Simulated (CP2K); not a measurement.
**SnH3O2F (SMILES [OH][SnH]([OH])[F]): PM6**

What is the vertical singlet–triplet gap of SnH3O2F at PM6? Input form: an ASE script.

The results are computed with CP2K 2026.2.

1 further run of the same task is left out (set aside as unsound or not needed).

### 1 Starting point

SnH3O2F has 7 atoms, charge 0, and is taken as a singlet. SMILES: `[OH][SnH]([OH])[F]`. The shape comes from GFN2-xTB, which is rough for such elements, and wasn't checked as a minimum. This is one conformer, not always the lowest.

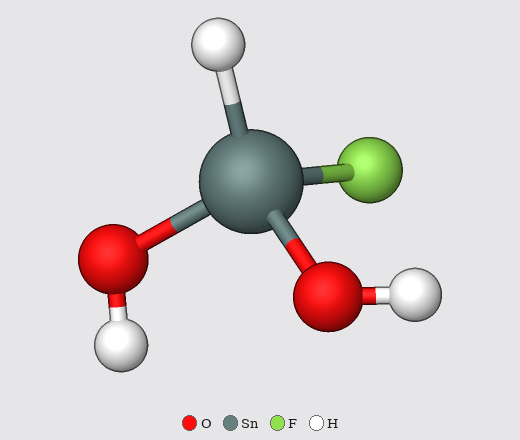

Viewed from a chosen angle; oxygen red, tin teal, fluorine green, hydrogen white.

### 2 Energy and gradient at PM6

Input file calc.py:

```python
import numpy as np
from ase import Atoms
from ase.calculators.cp2k import CP2K

atoms = Atoms(['O', 'Sn', 'O', 'F', 'H', 'H', 'H'],
              positions=[(-0.430890, 1.095330, -1.067340),
                         (-0.110920, 0.046780, 0.501920),
                         (1.643440, -0.641480, 0.335910),
                         (-1.341420, -1.405990, 0.201170),
                         (-1.324140, 1.049650, -1.412920),
                         (-0.366790, 0.646450, 2.009010),
                         (1.930710, -0.790730, -0.567760)])
atoms.set_cell([15.3, 14.5, 15.4])
atoms.center()
cp2k_input = """
&FORCE_EVAL
    METHOD QUICKSTEP
    &DFT
        &QS
            METHOD PM6
            EPS_DEFAULT 1.0E-10
            &SE
                &COULOMB
                    CUTOFF [angstrom] 50
                    RC_RANGE [angstrom] 0
                &END COULOMB
                &EXCHANGE
                    CUTOFF [angstrom] 50
                    RC_RANGE [angstrom] 0
                &END EXCHANGE
            &END SE
        &END QS
        ! cluster boundary conditions
        &POISSON
            PERIODIC NONE
            POISSON_SOLVER ANALYTIC
        &END POISSON
        &SCF
            SCF_GUESS ATOMIC
            EPS_SCF 1.0E-06
            MAX_SCF 150
            ADDED_MOS 4
            &DIAGONALIZATION
                ALGORITHM STANDARD
            &END DIAGONALIZATION
            &MIXING
                METHOD DIRECT_P_MIXING
                ALPHA 0.4
            &END MIXING
        &END SCF
        ! extra output
        &PRINT
            &MOMENTS
                PERIODIC F
                REFERENCE COM
                MAX_MOMENT 1
            &END MOMENTS
            &MO ON
                ENERGIES T
                OCCUPATION_NUMBERS T
                NDIGITS 6
                &EACH
                    QS_SCF 0
                &END EACH
                ADD_LAST NUMERIC
            &END MO
            &HIRSHFELD OFF
            &END HIRSHFELD
        &END PRINT
    &END DFT
    &SUBSYS
    &END SUBSYS
&END FORCE_EVAL
"""
calc = CP2K(command="cp2k.psmp -s", label="calc", inp=cp2k_input, basis_set=None, basis_set_file=None, potential_file=None, pseudo_potential=None, xc=None, cutoff=None, max_scf=None, charge=None, uks=False,
            force_eval_method=None, print_level="LOW", poisson_solver=None, stress_tensor=False)
atoms.calc = calc
e = atoms.get_potential_energy()
f = atoms.get_forces()
print(f"energy = {e:.6f} eV")
print("forces (eV/angstrom):")
for s, v in zip(atoms.get_chemical_symbols(), f):
    print(f"{s:2s} {v[0]:10.5f} {v[1]:10.5f} {v[2]:10.5f}")
```

Command:

```
OMP_NUM_THREADS=1 python calc.py
```

Standard output:

```text
energy = -1169.665657 eV
forces (eV/angstrom):
O    -0.62875    0.18482   -0.29760
Sn    0.53230    0.58387    0.93847
O     0.34428   -0.12750   -0.72090
F    -0.88790   -1.03543   -0.30999
H     0.26148    0.23345   -0.38241
H    -0.13401    0.38742    0.56902
H     0.51260   -0.22662    0.20341
```

calc.out, shortened:

```text
CP2K| version string:                                       CP2K version 2026.2
[...]
 GLOBAL| Method name                                                        CP2K
[...]
 GLOBAL| Run type                                                   ENERGY_FORCE
[...]
 *** WARNING in qs_kind_types.F:2264 :: Information provided in the input ***
 *** file regarding BASIS for KIND <O> will be ignored!                   ***
 *** WARNING in qs_kind_types.F:2264 :: Information provided in the input ***
 *** file regarding BASIS for KIND <Sn> will be ignored!                  ***
 *** WARNING in qs_kind_types.F:2264 :: Information provided in the input ***
 *** file regarding BASIS for KIND <F> will be ignored!                   ***
 *** WARNING in qs_kind_types.F:2264 :: Information provided in the input ***
 *** file regarding BASIS for KIND <H> will be ignored!                   ***
[...]
  *** SCF run converged in    18 steps ***
[...]
 SE_DIPOLE| Moment [Debye]          0.63082015      -2.17847305      -1.05414687
 SE_DIPOLE| Derivative [a.u.]       0.00000000       0.00000000       0.00000000
 ENERGY| Total FORCE_EVAL ( QS ) energy [hartree]            -42.984423828259835
[...]
```

Wall time 1.6 s (1 thread of AMD EPYC 7R43 (Zen 3), shared host); peak memory 0.18 GiB.

### 3 The triplet, same level

Input file cp2k_ase.py:

```python
import numpy as np
from ase import Atoms
from ase.calculators.cp2k import CP2K

atoms = Atoms(['O', 'Sn', 'O', 'F', 'H', 'H', 'H'],
              positions=[(-0.430890, 1.095330, -1.067340),
                         (-0.110920, 0.046780, 0.501920),
                         (1.643440, -0.641480, 0.335910),
                         (-1.341420, -1.405990, 0.201170),
                         (-1.324140, 1.049650, -1.412920),
                         (-0.366790, 0.646450, 2.009010),
                         (1.930710, -0.790730, -0.567760)])
atoms.set_cell([15.3, 14.5, 15.4])
atoms.center()
template = """
&FORCE_EVAL
  METHOD QUICKSTEP
  &DFT
    MULTIPLICITY 3
    LSD T
    &QS
      METHOD PM6
      EPS_DEFAULT 1.0E-10
      &SE
        &COULOMB
          CUTOFF [angstrom] 50
          RC_RANGE [angstrom] 0
        &END COULOMB
        &EXCHANGE
          CUTOFF [angstrom] 50
          RC_RANGE [angstrom] 0
        &END EXCHANGE
      &END SE
    &END QS
    &POISSON
      PERIODIC NONE
      POISSON_SOLVER ANALYTIC
    &END POISSON
    &SCF
      SCF_GUESS ATOMIC
      EPS_SCF 1.0E-06
      MAX_SCF 40
      &OT
        MINIMIZER DIIS
        PRECONDITIONER FULL_ALL
      &END OT
      &OUTER_SCF
        EPS_SCF 1.0E-06
        MAX_SCF 10
      &END OUTER_SCF
    &END SCF
    &PRINT
      &MOMENTS
        PERIODIC F
        REFERENCE COM
        MAX_MOMENT 1
      &END MOMENTS
      &MO_CUBES
        NLUMO 1
        NHOMO -1
        WRITE_CUBE F
      &END MO_CUBES
      &HIRSHFELD OFF
      &END HIRSHFELD
    &END PRINT
  &END DFT
  &SUBSYS
  &END SUBSYS
&END FORCE_EVAL
"""
cp2k = CP2K(command="cp2k.psmp -s", label="mol", inp=template, basis_set=None, basis_set_file=None, potential_file=None, pseudo_potential=None, xc=None, cutoff=None, max_scf=None, charge=None, uks=False,
            force_eval_method=None, print_level="LOW", poisson_solver=None, stress_tensor=False)
atoms.calc = cp2k
print("E / eV:", round(atoms.get_potential_energy(), 6))
forces = atoms.get_forces()
print(np.array2string(forces, precision=5, suppress_small=True))
print("largest force / (eV/A): %.4f" % np.linalg.norm(forces, axis=1).max())
```

Command:

```
OMP_NUM_THREADS=1 python cp2k_ase.py
```

Standard output:

```text
E / eV: -1165.100818
[[ 0.90071  2.57262 -2.88164]
 [ 1.01777 -0.70114  2.97658]
 [ 1.23457 -0.51324 -0.57458]
 [-1.253   -1.59896 -0.23306]
 [-2.06132  0.13638 -1.2181 ]
 [-0.18472  0.36746  1.55107]
 [ 0.34599 -0.26312  0.37974]]
largest force / (eV/A): 3.9666
```

mol.out, shortened:

```text
CP2K| version string:                                       CP2K version 2026.2
[...]
 GLOBAL| Method name                                                        CP2K
[...]
 GLOBAL| Run type                                                   ENERGY_FORCE
[...]
 *** WARNING in qs_kind_types.F:2264 :: Information provided in the input ***
 *** file regarding BASIS for KIND <O> will be ignored!                   ***
 *** WARNING in qs_kind_types.F:2264 :: Information provided in the input ***
 *** file regarding BASIS for KIND <Sn> will be ignored!                  ***
 *** WARNING in qs_kind_types.F:2264 :: Information provided in the input ***
 *** file regarding BASIS for KIND <F> will be ignored!                   ***
 *** WARNING in qs_kind_types.F:2264 :: Information provided in the input ***
 *** file regarding BASIS for KIND <H> will be ignored!                   ***
[...]
  *** SCF run converged in     9 steps ***
[...]
 SE_DIPOLE| Moment [Debye]          0.99723019      -4.39333015       2.06295326
 SE_DIPOLE| Derivative [a.u.]       0.00000000       0.00000000       0.00000000
 *** WARNING in qs_scf_post_se.F:140 :: Printing of MO cube files not ***
 *** implemented for Semi-Empirical method.                           ***
 ENERGY| Total FORCE_EVAL ( QS ) energy [hartree]            -42.816669075710905
[...]
```

Wall time 2.5 s (1 thread of AMD EPYC 7R43 (Zen 3), shared host); peak memory 0.18 GiB.

### 4 What came out

Level: PM6.

```
                                        quantity            value
                           singlet: total energy     -42.98442 Eh
                          singlet: dipole moment           2.50 D
                            singlet: HOMO energy        -11.92 eV
                            singlet: LUMO energy         -0.15 eV
                          singlet: HOMO–LUMO gap         11.76 eV
                      singlet: heat of formation  -144.8 kcal/mol
                           triplet: total energy     -42.81667 Eh
                          triplet: dipole moment           4.95 D
                      triplet: heat of formation   -39.5 kcal/mol
vertical energy of the triplet above the singlet         4.565 eV
```

What this shows: At this shape the triplet lies 4.56 eV (440 kJ/mol) above the singlet.
